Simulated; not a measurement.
System: LiBeF₃, space group Pm-3m (No. 221) (cell built by us, not taken from a database).

Starting cell:
```xyz
5
Lattice="3.5408 0.0000 0.0000 0.0000 3.5408 0.0000 0.0000 0.0000 3.5408" Properties=species:S:1:pos:R:3 pbc="T T T"
Li    1.7704    1.7704    1.7704
Be    0.0000    0.0000    0.0000
F     0.0000    1.7704    1.7704
F     1.7704    1.7704    0.0000
F     1.7704    0.0000    1.7704
```

Computed with an electronic-structure code: elastic stress-strain coefficients at zero temperature from small strains of the given cell, Voigt order xx yy zz yz xz xy, Cartesian axes of the cell vectors; plane waves with PAW datasets, Γ-centred k mesh. Level: PBE, no spin polarisation.

- wave cutoff: 420 eV
- k mesh: 8×8×8
- occupations: fixed
- ions: relaxed
- strain amplitude: 0.002

Predict the Young's modulus as a function of direction in the xy, xz and yz planes.

Over all directions E runs from 48 to 188 GPa, a ratio of 3.9, a strong anisotropy. E is 188 GPa along x, y and z alike, and 48 GPa along the body diagonal x + y + z. The Hill averages are K = 92 GPa and G = 34 GPa, Poisson's ratio 0.34; K/G = 2.72.

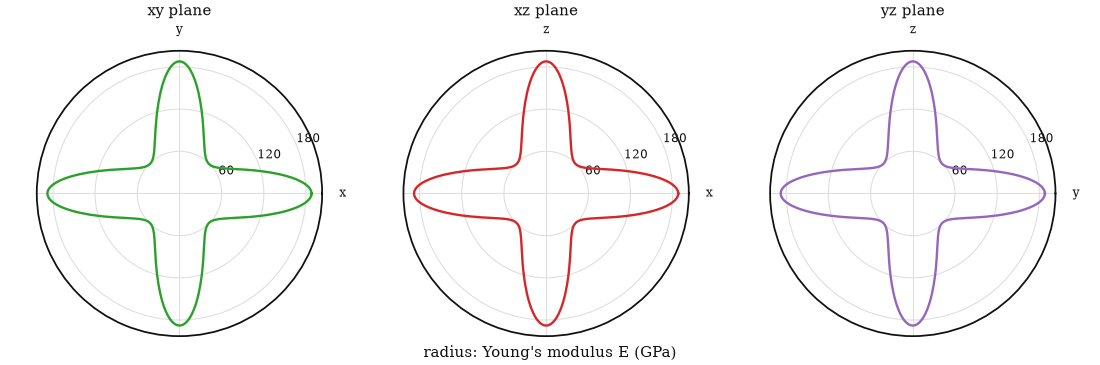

Keep in mind: cell is a saddle point at the zone centre.

Timing: the PBE elastic-constant run behind this (5 atoms in its input) took 17 s of wall time on one thread of Arm Neoverse V2, with a peak memory of 0.35 GiB. The command was `dft run input.yaml --threads 1 --pin off --max-ram 3072MiB --backend cpu --events-out ev --progress --plain --runs-dir out`. The host was shared, and the program was a development build.
